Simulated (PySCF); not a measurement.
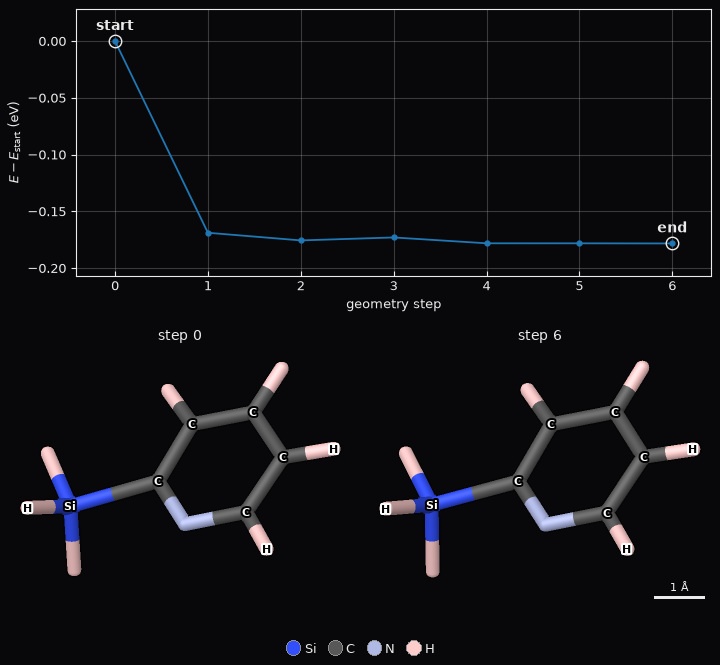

First and last geometry of a relaxation of C5H7NSi, with the history of the run. A stick model, seen at a tilt.

The start comes from GFN2-xTB. Its atoms were then displaced at random by about 0.01 Å.

Level of theory: PySCF 2.14.0, density-fitted response routines, PBE0-D3(BJ)/def2-SVP geometry optimisation, gas phase. 

**Read the history and describe the run.**

It converged. The largest moves after the best rigid fit, 0.042 Å, are those of C and H atoms. Largest moves by element: C 0.042 Å, H 0.041 Å, Si 0.038 Å, N 0.022 Å. Near-neighbour distances that change, for instance: C–C 1.331 → 1.394 Å, H–Si 1.446 → 1.493 Å, C–Si 1.920 → 1.890 Å, C–N 1.322 → 1.343 Å. Among the angles between lasting bonds that change: H–Si–H 113.3° → 109.1°, C–Si–H 106.1° → 109.5°, C–C–H 118.3° → 120.7°. After 6 geometry steps the energy has fallen by 0.178 eV. The run took 88 s on 1 thread of Arm Neoverse N1 (shared host).

```
step  E − E(0), eV
   0        0.0000
   1       -0.1688
   2       -0.1756
   3       -0.1730
   4       -0.1781
   5       -0.1781
   6       -0.1782
```
